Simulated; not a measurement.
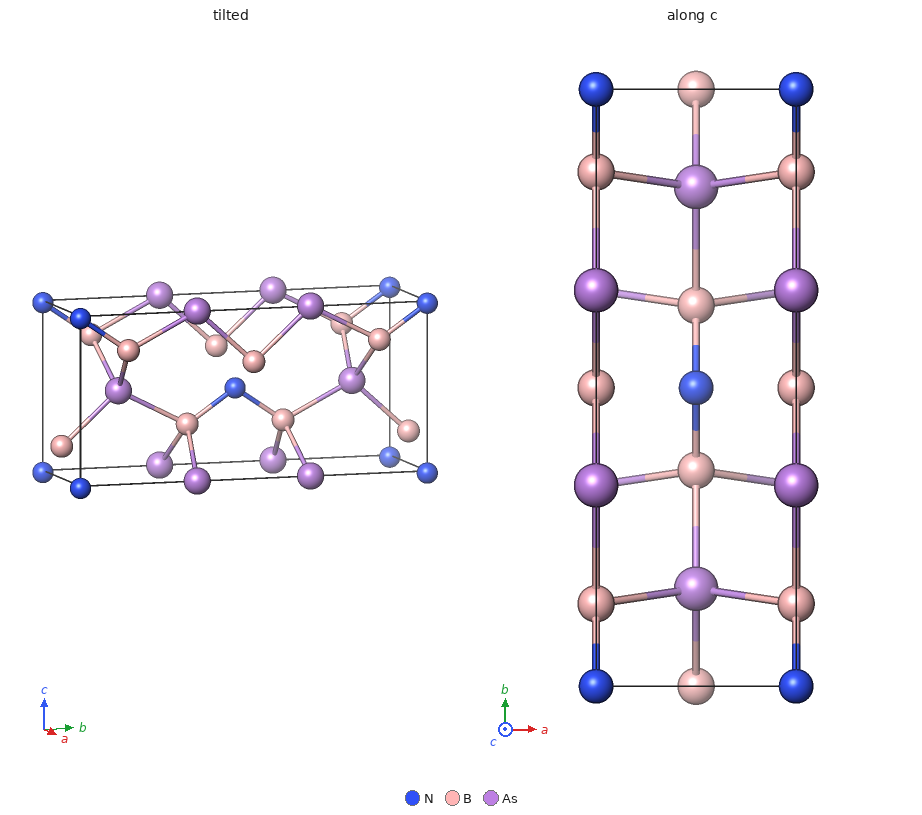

An orthographic ball-and-stick view of the structure, slightly off an axis and along the c axis. The parallelepiped is the conventional unit cell.

B₃As₂N, space group Imm2 (No. 44), a = 3.141 Å, b = 9.373 Å, c = 4.409 Å, α = 90.00°, β = 90.00°, γ = 90.00°. Source of the structure: a structure type filled with these elements by a generator (whether the compound takes this form wasn't checked). Earlier steps of the study, as a rule a relaxation of our own, may have changed the cell and positions, so they can lie some per cent off the listed ones. It went into a calculation with the program.

This one geometry was computed with an electronic-structure code (DFT, plane waves, PAW) at five levels of theory: PBE0, PBE with spin-orbit coupling, HSE06, r2SCAN and PBE. It was relaxed beforehand with r2SCAN.

Which level gives the highest pressure at this volume, and what does that say about its equilibrium volume?

Answer. Highest: PBE with spin-orbit coupling (2.2 GPa) and PBE (2.2 GPa), which points to the largest equilibrium volume. Lowest, with the smallest volume: PBE0 (-2.1 GPa) and HSE06 (-2.1 GPa). Levels within 0.5 GPa of each other can't be told apart.

How does the band gap change with the level of theory?

Answer. PBE with spin-orbit coupling: a gap of 0.19 eV, indirect; PBE: a gap of 0.19 eV, indirect; r2SCAN: a gap of 0.35 eV, indirect; HSE06: a gap of 0.90 eV, indirect; PBE0: a gap of 1.59 eV, indirect.

Collect the results in a table.

Answer.
| level | cutoff (eV) | k-mesh of the run's cell | gap (eV) | pressure (GPa) |
| --- | --- | --- | --- | --- |
| PBE0 | 420 | 6×6×6 | 1.59 | -2.1 |
| PBE with spin-orbit coupling | 420 | 10×10×10 | 0.19 | 2.2 |
| HSE06 | 420 | 6×6×6 | 0.90 | -2.1 |
| r2SCAN | 500 | 10×10×10 | 0.35 | 0.0 |
| PBE | 420 | 10×10×10 | 0.19 | 2.2 |

Gaps are taken on the k-mesh, the band path or extra points of each run.

Time and hardware: 5 timed runs behind this (inputs of 6 atoms) took 16 s to 8.5 min of wall time each (median 86 s), on 4 threads of Intel Xeon at 2.5 GHz (Skylake/Cascade Lake). Among them: PBE band structure, 16 s; r2SCAN single point, 30 s; HSE06 single point, 6.6 min; PBE0 single point, 8.5 min. Launch command: `dft run input.yaml --threads 4 --pin off --max-ram 6451MiB --backend cpu --events-out ev --progress --plain --runs-dir out`. The times give a sense of scale, and aren't a controlled comparison. The hosts were shared, and the program was a development build.
